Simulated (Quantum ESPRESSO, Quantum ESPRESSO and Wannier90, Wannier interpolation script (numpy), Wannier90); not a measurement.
## Hall response across a series of ordered alloys, starting from Ni

Aim: follow the Hall response as one element replaces the other on one lattice, starting from Ni.

Method: PBE, plane waves, spinors with spin–orbit coupling; Wannier interpolation, in Quantum ESPRESSO and Wannier90.

### Step 1. The starting structure

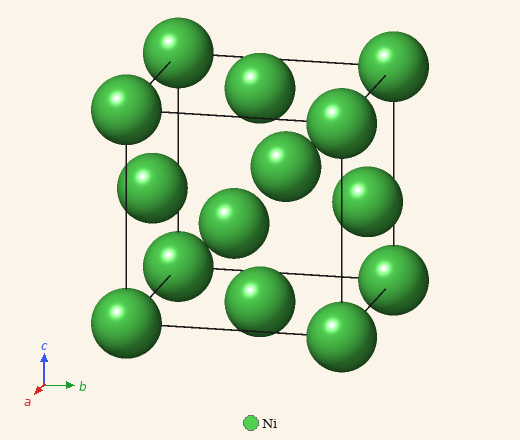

The cell as given, slightly off an axis (nickel green). This picture shows the conventional cell, with its axes. Some periodic images of atoms are drawn too.

Ordered fcc cell at the summed volumes of the elements.

 

### Step 2. Self-consistent run, Quantum ESPRESSO

Anomalous and spin Hall currents need spin–orbit coupling here, so the states are spinors from the start. The run fixes the density and the energy scale for the windows of the Wannier step. With the coupling on, the direction of the moments lowers the symmetry and decides which components may be finite.

Starting order: parallel moments, majority spin along (0.00, 0.00, 1.00).

Input file scf.in:

```
&control
  calculation = 'scf', prefix = 'w', outdir = './tmp', pseudo_dir = './pseudo'
/
&system
  ibrav = 0, nat = 1, ntyp = 1
  ecutwfc = 83
  occupations = 'smearing', smearing = 'fd', degauss = 0.003675
  nbnd = 29
  noncolin = .true., lspinorb = .true.
  starting_magnetization(1) = 0.067, angle1(1) = 0.0000, angle2(1) = 0.0000
/
&electrons
  conv_thr = 1e-09, mixing_beta = 0.4, mixing_mode = 'plain', electron_maxstep = 100
/
CELL_PARAMETERS angstrom
 0.00000000 1.76195891 1.76195891
 1.76195891 0.00000000 1.76195891
 1.76195891 1.76195891 0.00000000
ATOMIC_SPECIES
 Ni 1.0 Ni.upf
ATOMIC_POSITIONS crystal
 Ni 0.00000000 0.00000000 0.00000000
K_POINTS automatic
 10 10 10 0 0 0
```

Launch:

```sh
$ OMP_NUM_THREADS=1 mpirun -n 4 pw.x -nk 4 -in scf.in > scf.out
```

Log:

```text
[excerpt: banner, timings and solver notes left out]
Program PWSCF v.7.5 starts
     bravais-lattice index     =            0
     lattice parameter (alat)  =       4.7088  a.u.
     unit-cell volume          =      73.8268 (a.u.)^3
     number of atoms/cell      =            1
     number of atomic types    =            1
     number of electrons       =        18.00
     number of Kohn-Sham states=           29
[...]
Called by *egterg:
     Called by h_psi:
                                        0.00s GPU  (    1051 calls)
     General routines
     Parallel routines
=------------------------------------------------------------------------------=
   JOB DONE.
=------------------------------------------------------------------------------=
=------------------------------------------------------------------------------=
   JOB DONE.
=------------------------------------------------------------------------------=
[key lines of the parts left out:]
total magnetization       =     0.00     0.00     0.72 Bohr mag/cell
!    total energy              =    -335.53391202 Ry
the Fermi energy is    18.5039 ev
convergence has been achieved in  10 iterations
```

The job ended after 28 s (4 MPI ranks of Arm Neoverse V1, shared host).

Numbers from this step:

```
Fermi energy           : 18.50 eV
magnetization          : 0, 0, 0.72 μB
absolute magnetization : 0.82 μB
```

The run ends ferromagnetic, in the typed pattern.

### Step 3. Non-self-consistent run

This interface needs every point of a uniform mesh, without symmetry, and many empty states for the outer window.

Input file nscf.in:

```
&control
  calculation = 'nscf', prefix = 'w', outdir = './tmp', pseudo_dir = './pseudo', verbosity = 'low'
/
&system
  ibrav = 0, nat = 1, ntyp = 1
  ecutwfc = 83
  occupations = 'smearing', smearing = 'fd', degauss = 0.003675
  nbnd = 46
  noncolin = .true., lspinorb = .true.
  starting_magnetization(1) = 0.067, angle1(1) = 0.0000, angle2(1) = 0.0000
  nosym = .true., noinv = .true.
/
&electrons
  conv_thr = 1e-09, mixing_beta = 0.4, mixing_mode = 'plain', electron_maxstep = 100, diago_full_acc = .true.
/
CELL_PARAMETERS angstrom
 0.00000000 1.76195891 1.76195891
 1.76195891 0.00000000 1.76195891
 1.76195891 1.76195891 0.00000000
ATOMIC_SPECIES
 Ni 1.0 Ni.upf
ATOMIC_POSITIONS crystal
 Ni 0.00000000 0.00000000 0.00000000
K_POINTS crystal
343
 0.0000000000 0.0000000000 0.0000000000 0.00291545
 0.0000000000 0.0000000000 0.1428571429 0.00291545
 0.0000000000 0.0000000000 0.2857142857 0.00291545
 ... (the rest of the uniform mesh)
```

Launch:

```sh
$ OMP_NUM_THREADS=1 mpirun -n 4 pw.x -nk 4 -in nscf.in > nscf.out
```

Log:

```text
[excerpt: banner, timings and solver notes left out]
[banner, memory and clock lines left out]
     bravais-lattice index     =            0
     lattice parameter (alat)  =       4.7088  a.u.
     unit-cell volume          =      73.8268 (a.u.)^3
     number of atoms/cell      =            1
     number of atomic types    =            1
     number of electrons       =        18.00
     number of Kohn-Sham states=           46
     kinetic-energy cutoff     =      83.0000  Ry
     charge density cutoff     =     332.0000  Ry
[...]
new r_m :   0.4125 (alat units)  1.9424 (a.u.) for type    1
     The potential is recalculated from file :
     ./tmp/w.save/charge-density
     Starting wfcs are   20 randomized atomic wfcs +   26 random wfcs
     Band Structure Calculation
     End of band structure calculation
     Number of k-points >= 100: set verbosity='high' to print the bands.
     the Fermi energy is    18.5333 ev
     (compare with:    18.5039 eV, computed in scf)
     XML data file, pseudopotentials, collected wavefunctions
                                        0.00s GPU  (    2200 calls)
                                        0.00s GPU  (    2200 calls)
```

Run time: 88 s. Hardware: 4 MPI ranks; 5.9 min of CPU time.

### Step 4. Overlaps, projections and spin matrices

Overlaps between neighbouring points give spreads and the position operator; the spin matrices serve the spin current.

Input file pw2wan.in:

```
&inputpp
  outdir = './tmp', prefix = 'w', seedname = 'w'
  write_mmn = .true., write_amn = .true., write_spn = .true., spn_formatted = .true.
/
```

Launch:

```sh
$ OMP_NUM_THREADS=1 mpirun -n 4 pw2wannier90.x -in pw2wan.in > pw2wannier90.out
```

Log:

```text
[excerpt: banner, timings and solver notes left out]
[banner, memory and clock lines left out]
     Reading nscf_save data
     ./tmp/w.save/
     IMPORTANT: XC functional enforced from input :
     Exchange-correlation= PBE
                           (   1   4   3   4   0   0   0)
     Any further DFT definition will be discarded
     Please, verify this is what you really want
     Reading collected, re-writing distributed wavefunctions
      Spin CASE ( non-collinear )
  Wannier mode is: standalone
  -----------------
  *** Reading nnkp
  -----------------
[...]
0.000000    0.000000    0.000000  0  1  1    1.000000
    0.000000    0.000000    0.000000  1  1  1    1.000000
[... cut ...]
  AMN calculated
  ---------------
  *** Compute  M
  ---------------
  Number of local k points =      343
     341     342     343
  MMN calculated
  ------------------
  *** Compute  Spin
  ------------------
  Number of local k points =      343
     341     342     343
  SPIN calculated
  *** Orbital terms are not computed
  *** SHC terms are not computed
  ----------------
  *** Write bands
  ----------------
  *** Plot info is not printed
  *** Parity info is not printed
  ------------
  *** Stop pp
  ------------
     Internal routines:
     Internal routines:
```

Elapsed: 30 s, on 4 MPI ranks.

### Step 5. Wannier90

The subspace is chosen for smoothness across the zone with the frozen states kept; with no localisation steps the functions are the projections of the trial orbitals on that subspace.

Input file w.win:

```
num_wann = 18
num_bands = 38
exclude_bands = 1-8
dis_win_max = 59.9
dis_froz_max = 21.5
dis_num_iter = 40
dis_conv_tol = 1e-7
dis_mix_ratio = 0.8
num_iter = 0
conv_tol = 1e-6
conv_window = 4
num_print_cycles = 50
guiding_centres = true
spinors = true
spn_formatted = true
write_u_matrices = true
begin projections
f=0.000000,0.000000,0.000000:s;p;d
end projections
begin unit_cell_cart
ang
 0.00000000 1.76195891 1.76195891
 1.76195891 0.00000000 1.76195891
 1.76195891 1.76195891 0.00000000
end unit_cell_cart
begin atoms_frac
Ni 0.00000000 0.00000000 0.00000000
end atoms_frac
mp_grid = 7 7 7
begin kpoints
 0.0000000000 0.0000000000 0.0000000000
 0.0000000000 0.0000000000 0.1428571429
 0.0000000000 0.0000000000 0.2857142857
 ... (the rest of the uniform mesh)
end kpoints
```

Launch:

```sh
$ OMP_NUM_THREADS=1 mpirun -n 4 wannier90.x w > wannier90.out
```

Log:

```text
[excerpt: banners, tables of k-points and intermediate centres left out]
                                    SYSTEM
                                    ------
                              Lattice Vectors (Ang)
                    a_1     0.000000   1.761959   1.761959
                    a_2     1.761959   0.000000   1.761959
                    a_3     1.761959   1.761959   0.000000
                   Unit Cell Volume:      10.94000  (Ang^3)
                        Reciprocal-Space Vectors (Ang^-1)
                    b_1    -1.783011   1.783011   1.783011
[...]
 All done: wannier90 exiting
```

Wannier90's subspace iteration was stopped at its cap, which is common practice; the check of the interpolation is the first test of the model.

Numbers from this step:

* gauge-invariant spread: 10.50 Å²
* diagonal spread: 3.87e-5 Å²
* off-diagonal spread: 9.609 Å²
* total spread: 20.11 Å²

Interpolated by postw90 (geninterp) along a path through the zone, the model misses the run's bands near the Fermi energy by 18 meV r.m.s. (181 meV at most).

### Step 6. Interpolation on dense meshes

Now the model is summed over the zone. Several meshes show the convergence; the finer ones use the symmetry of the state to skip equivalent points.

A script takes Wannier90's subspace and gauge as they are, with no iterations of its own, and reads the exact spin matrices. Pairs of states closer than 0.02 eV are damped in the spin and orbital sums (the key broadening serves the optics alone). Meshes are rounded to multiples of the Wannier mesh, and the results are averaged over the point group, which imposes its zeros and equalities. Vectors are given as (σ_yz, σ_zx, σ_xy). The axis is that of the majority spin, which the programs print as a positive magnetization (up less down electrons); the magnetic moment of electrons points against their spin, so papers that count along it give the other sign.

Input file berry.in:

```
seed = w
model = wannier90
reduce_mesh = true
fermi_energy = 18.50387
temperature = 300
threads = 4
electrons = 10
moments = 0.000 0.000 0.764
meshes = 49 49 49  105 105 105  154 154 154
outer_window = 9.16 59.9
frozen_window = 9.16 21.5
broadening = 0.05
plane = -0.5 -0.0 -0.5  1 0 0  0 0 1
plane_points = 61
node_window = 0.2
node_mesh = 14
```

Launch:

```sh
$ python berry.py berry.in
```

Log:

```text
Wannier interpolation of Berry-phase quantities

 bands 38, functions 18, k-points 343 (7 7 7), neighbours 8
 states in the outer window: 22 to 36; frozen: 10 to 12
 subspace: Omega_I = 10.5012 A^2 [...]; least singular value of the projections 2.44e-01; [...]; share on the trial orbitals 0.9726
 total spread 20.1106 A^2
   n      centre (A)                     spread (A^2)
   1    0.0000    0.0000    0.0000     1.8464
   2    0.0000    0.0000    0.0000     1.8569
   3    0.0000    0.0000    0.0000     1.9030
   4    0.0000    0.0000    0.0000     1.9151
   5    0.0000    0.0000    0.0000     1.9029
   6    0.0000    0.0000    0.0000     1.9152
[...]
sums are averaged over 16 operations of the point group (8 with time reversal)
 Fermi level of the model for 10 electrons at 300 K: 18.5193 eV (+15 meV from the typed one)
 model ready after 10 s

 anomalous Hall conductivity at the Fermi level (S/cm)
   mesh            T = 0: yz          zx          xy    |  T: yz          zx          xy       seconds   points summed
   49   49   49          0.0         0.0      2496.3  |         0.0         0.0      2162.3      17.1    117649
  105  105  105          0.0         0.0      2386.3  |         0.0         0.0      2248.6      14.1     98784
  154  154  154          0.0         0.0      2436.7  |         0.0         0.0      2234.2      40.3    286062
 mesh 49 49 49: spin Hall z:xy x:yz y:zx    1263.5    2206.7    2064.6; orbital     959.6    1097.5    1082.1; Nernst   0.000   0.000   1.327
 mesh 105 105 105: spin Hall z:xy x:yz y:zx    1289.1    2201.3    2062.2; orbital     978.7    1105.6    1074.9; Nernst   0.000   0.000   2.274
 mesh 154 154 154: spin Hall z:xy x:yz y:zx    1274.0    2204.1    2065.5; orbital     975.2    1103.5    1067.0; Nernst   0.000   0.000   1.757
 largest part removed by the averaging on the shifted mesh 49 49 49 (noise of model and mesh): ahc 22, shc 29, ohc 67

 at the Fermi level, T = 300 K: states below 10.000, density of states 1.658 /eV a cell
 anomalous Nernst conductivity yz zx xy (A/(m K)):     0.000     0.000     1.757
 plasma energies xx yy zz (eV):    6.664    6.664    6.640
 spin moment of the model (muB):    0.000    0.000    0.668
 orbital moment about the atoms (muB):   0.0000   0.0000   0.0574
 spin Hall conductivity ((hbar/e) S/cm); rows current, columns field
   x         0.0        0.0        0.0
             0.0        0.0     2204.1
             0.0    -2065.5        0.0
   y         0.0        0.0    -2204.1
             0.0        0.0        0.0
          2065.5        0.0        0.0
   z         0.0     1274.0        0.0
         -1274.0        0.0        0.0
             0.0        0.0        0.0
 orbital (atom-centred) Hall conductivity ((hbar/e) S/cm); rows current, columns field
   x         0.0        0.0        0.0
             0.0        0.0     1103.5
             0.0    -1067.0        0.0
   y         0.0        0.0    -1103.5
             0.0        0.0        0.0
          1067.0        0.0        0.0
   z         0.0      975.2        0.0
          -975.2        0.0        0.0
             0.0        0.0        0.0
[...]
curvature map on 61 x 61 points: largest |Omega| x y z (A^2)      500.0      781.2      500.4

 touching points of neighbouring bands within 0.2 eV: 30 found (8 s; the search isn't exhaustive)
    k (fractional)              lower band  E-EF (eV)  Chern number
  -0.1022  -0.1022   0.2645       11      -0.030 line or unresolved
   0.4671   0.4657  -0.0672        8       0.029 line or unresolved
   0.1022   0.1022  -0.2645       11      -0.030 line or unresolved
  -0.3569  -0.3569   0.0000       11      -0.059       -1
   0.3569   0.3569   0.0000       11      -0.059       +1
  -0.3667  -0.3667  -0.2645       11      -0.030 line or unresolved
   0.3667   0.3667   0.2645       11      -0.030 line or unresolved
  -0.3667  -0.1022   0.0000       11      -0.030 line or unresolved
  -0.1022  -0.3667   0.0000       11      -0.030 line or unresolved
   0.1022   0.3667   0.0000       11      -0.030 line or unresolved
   0.3667   0.1022   0.0000       11      -0.030 line or unresolved
   0.3727   0.3727   0.0000       10      -0.031       -2
   0.4634  -0.4697  -0.0063        8       0.029 line or unresolved
  -0.4697   0.4634  -0.0063        8       0.029 line or unresolved
  -0.0492  -0.3621  -0.4113        9      -0.123 line or unresolved
  -0.3621  -0.0492  -0.4113        9      -0.123 line or unresolved
   0.4514  -0.0486  -0.5000        8       0.014       -1
  -0.0486   0.4514   0.5000        8       0.014       -1
  -0.4514   0.0486   0.5000        8       0.014       +1
   0.0486  -0.4514   0.5000        8       0.014       +1
  -0.3727  -0.3727   0.0000       10      -0.031       +2
   0.4701  -0.4631   0.0069        8       0.029 line or unresolved
  -0.4631   0.4701   0.0069        8       0.029 line or unresolved
  -0.3947  -0.0339  -0.3824        9      -0.115       -1
  -0.0339  -0.3947  -0.3824        9      -0.115       -1
   0.3584  -0.0534   0.3050        9      -0.145 line or unresolved
  -0.0534   0.3584   0.3050        9      -0.145 line or unresolved
  -0.4776  -0.4586   0.0639        8       0.030 line or unresolved
  -0.3800  -0.0049  -0.3849        8      -0.077 line or unresolved
  -0.0049  -0.3800  -0.3849        8      -0.077 line or unresolved

 done after 92 s
```

Wall time 92 s (4 threads); peak memory 0.38 GiB; 5.5 min of CPU time.

The model follows the run's bands within 1.5 eV of the Fermi energy to 18 meV r.m.s. and 181 meV at worst, inside the 50 and 400 meV that were set as limits.

On the meshes from coarse to fine the Hall conductivity along the spin axis at 300 K reads 2162, 2249 and 2234 S/cm. The last step changes it by under 1 %, so at the Fermi energy the sum has settled for this model.

On the meshes from coarse to fine the spin Hall component z:xy at 300 K reads 1264, 1289 and 1274 (hbar/e) S/cm. The last step changes it by about 1 %, so at the Fermi energy the sum has settled for this model.

T = 300 K, mesh [154, 154, 154]. Table of anomalous Hall conductivity, xy by shift of the Fermi energy, zero at the neutral filling:

```csv
shift of the Fermi energy (eV),"anomalous Hall conductivity, xy (S/cm)"
-1.4,-725
-1.2,-747
-1.0,-1735
-0.8,-2651
-0.6,-925
-0.4,-209
-0.2,528
0.0,2234
0.2,1244
0.4,456
0.6,212
0.8,138
1.0,98
1.2,73.1
1.4,56.5
```

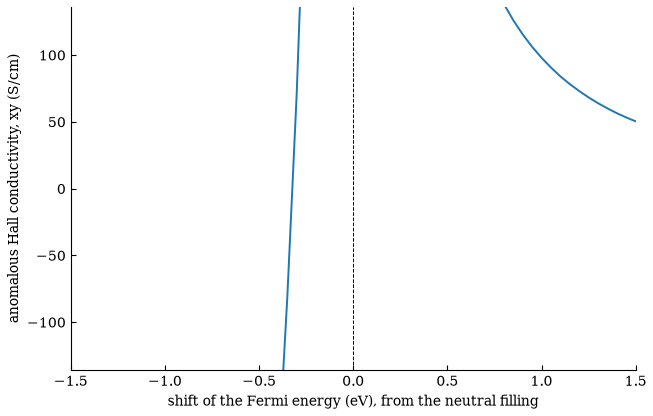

Anomalous Hall conductivity, xy against shift of the Fermi energy.

T = 300 K, mesh [154, 154, 154]. The spin Hall conductivity, z:xy by shift of the Fermi energy, zero at the neutral filling:

```csv
shift of the Fermi energy (eV),"spin Hall conductivity, z:xy ((hbar/e) S/cm)"
-1.4,-598
-1.2,-232
-1.0,244
-0.8,1221
-0.6,267
-0.4,273
-0.2,538
0.0,1274
0.2,852
0.4,344
0.6,200
0.8,148
1.0,116
1.2,94.7
1.4,79.0
```

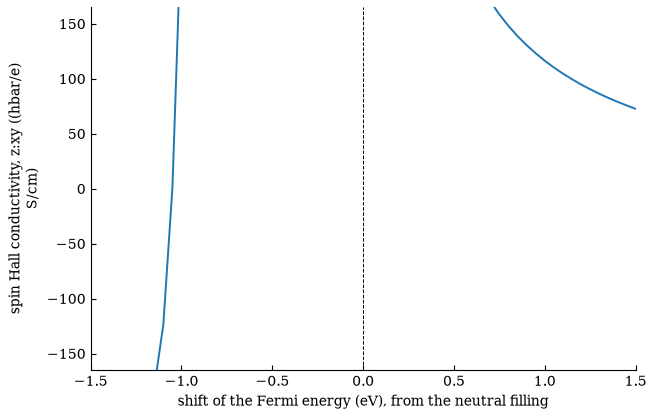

Spin Hall conductivity, z:xy against shift of the Fermi energy.

### Step 7. Self-consistent run, Quantum ESPRESSO

The next member (share of Pt 1/4) is run with the same steps, on meshes that follow the cell.

Starting order: parallel moments, majority spin along (0.00, 0.00, 1.00).

Input file scf.in:

```
&control
  calculation = 'scf', prefix = 'w', outdir = './tmp', pseudo_dir = './pseudo'
/
&system
  ibrav = 0, nat = 4, ntyp = 2
  ecutwfc = 83
  occupations = 'smearing', smearing = 'fd', degauss = 0.003675
  nbnd = 107
  noncolin = .true., lspinorb = .true.
  starting_magnetization(2) = 0.067, angle1(2) = 0.0000, angle2(2) = 0.0000
/
&electrons
  conv_thr = 1e-09, mixing_beta = 0.4, mixing_mode = 'plain', electron_maxstep = 100
/
CELL_PARAMETERS angstrom
 3.63222104 0.00000000 0.00000000
 0.00000000 3.63222104 0.00000000
 0.00000000 0.00000000 3.63222104
ATOMIC_SPECIES
 Pt 1.0 Pt.upf
 Ni 1.0 Ni.upf
ATOMIC_POSITIONS crystal
 Pt 0.00000000 0.00000000 0.00000000
 Ni 0.50000000 0.50000000 0.00000000
 Ni 0.50000000 0.00000000 0.50000000
 Ni 0.00000000 0.50000000 0.50000000
K_POINTS automatic
 6 6 6 0 0 0
```

Launch:

```sh
$ OMP_NUM_THREADS=1 mpirun -n 4 pw.x -nk 4 -in scf.in > scf.out
```

Log:

```text
[excerpt: banner, timings and solver notes left out]
[banner, memory and clock lines left out]
     bravais-lattice index     =            0
     lattice parameter (alat)  =       6.8639  a.u.
     unit-cell volume          =     323.3802 (a.u.)^3
     number of atoms/cell      =            4
     number of atomic types    =            2
     number of electrons       =        72.00
[...]
xc contribution           =    -176.27478515 Ry
     ewald contribution        =    -865.68549366 Ry
     total magnetization       =     0.00     0.00     2.45 Bohr mag/cell
     absolute magnetization    =     2.73 Bohr mag/cell
     convergence has been achieved in  15 iterations
     XML data file, charge density, pseudopotentials, collected wavefunctions
                                        0.00s GPU  (     501 calls)
                                        0.00s GPU  (     501 calls)
[key lines of the parts left out:]
!    total energy              =   -1268.25119843 Ry
the Fermi energy is    20.1149 ev
```

It took 4.2 min on 4 MPI ranks; 17 min of CPU time.

This step gave:

- Fermi energy: 20.11 eV
- magnetization: 0, 0, 2.45 μB
- absolute magnetization: 2.73 μB

The run ends ferromagnetic, in the typed pattern.

[end of part 1 of 2]

[Logs and program files are shortened in this print: banners, set-up blocks, solver, clock and traceback lines can be left out without a mark of their own.]

[Logs are printed without paths, hosts, clocks, repeated set-up lines and the standing remarks that a program may print on its own settings, such as how far it seeks lower states.]

[Hosts, paths, dates, database ids (printed as entryN), source tags and the programs' standing remarks are cut or masked in the printed files.]

[Where a cell is said to come from a database of computed structures, the database is the Materials Project.]

[Lattice constants of own cells that a recipe calls measured were typed without a cited source.]
